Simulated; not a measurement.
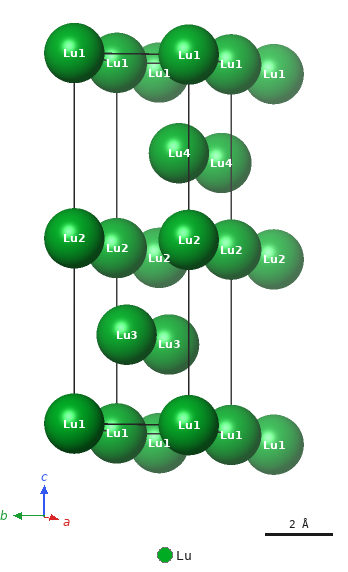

Starting structure of a crystal of Lu (built on the dhcp type). A spheres-only model of the cell of the calculation, repeated 2 × 1 × 1 with one cell outlined, seen from a free direction.

All numbers below come from DFT PBE, scalar-relativistic, plane waves, PAW.

Input file:
```yaml
crystal:
  lattice:
    - [3.4926397243, 0.0, 0.0]
    - [-1.7463198622, 3.0247147275, 0.0]
    - [0.0, 0.0, 11.2375914737]
  atoms:
    - { symbol: Lu, position: [0.0, 0.0, 0.0] }
    - { symbol: Lu, position: [0.0, 0.0, 0.5] }
    - { symbol: Lu, position: [0.3333333333, 0.6666666667, 0.25] }
    - { symbol: Lu, position: [0.6666666667, 0.3333333333, 0.75] }
basis:
  ecutwfc: 600
  ecutrho_ratio: 5
kpoints:
  mp_grid: { grid: [14, 14, 4] }
hamiltonian:
  xc: pbe
scf:
  occupations: { method: gaussian, width: 0.05 }
output:
  forces: true
  stress: true
  eigenvalues: true
relax:
  f_tol: 0.01
  max_steps: 60
  cell: { stress_tol: 0.04 }
```

> What does the optimiser find from here?

The energy falls by 2.5 meV per atom in 2 accepted moves (3 points after the start). All forces vanish by symmetry, so only the cell relaxes. Pressure: −1.06 GPa at the start and 0.00 GPa at the end. The SCF was repeated once at an unchanged geometry on a basis and grid sized afresh for the cell, which shifted the energy by less than 0.05 meV per atom at most. No atom moves by more than 0.005 Å relative to the cell. The drawn cell changes as follows: a = b 3.493 → 3.462 Å (−0.9 %), c 11.238 → 11.148 Å (−0.8 %); the volume changes by −2.5 %. Near-neighbour distances that change, for instance: Lu1–Lu1 3.493 → 3.462 Å, Lu1–Lu3 3.458 → 3.430 Å. The space group stays P6_3/mmc (No. 194). The run took about 100 core-seconds on a shared host.

Step by step:

```
step  E − E(0), meV/atom  pressure, GPa  volume, Å³/atom                      note
   0                0.00          -1.06           29.679                          
   1               -2.49           0.12           28.855                          
   2               -2.53           0.00           28.932                          
   3               -2.52           0.00           28.932  same geometry, new basis
```

The structure at the end:

```
Lu
1.0
     3.46213    0.00000    0.00000
    -1.73107    2.99829    0.00000
     0.00000    0.00000   11.14848
Lu
4
Direct
  0.00000 0.00000 0.00000
  0.00000 0.00000 0.50000
  0.33333 0.66667 0.25000
  0.66667 0.33333 0.75000
```

The end point in the same view:

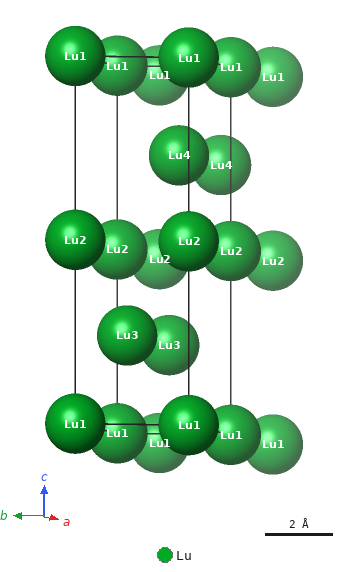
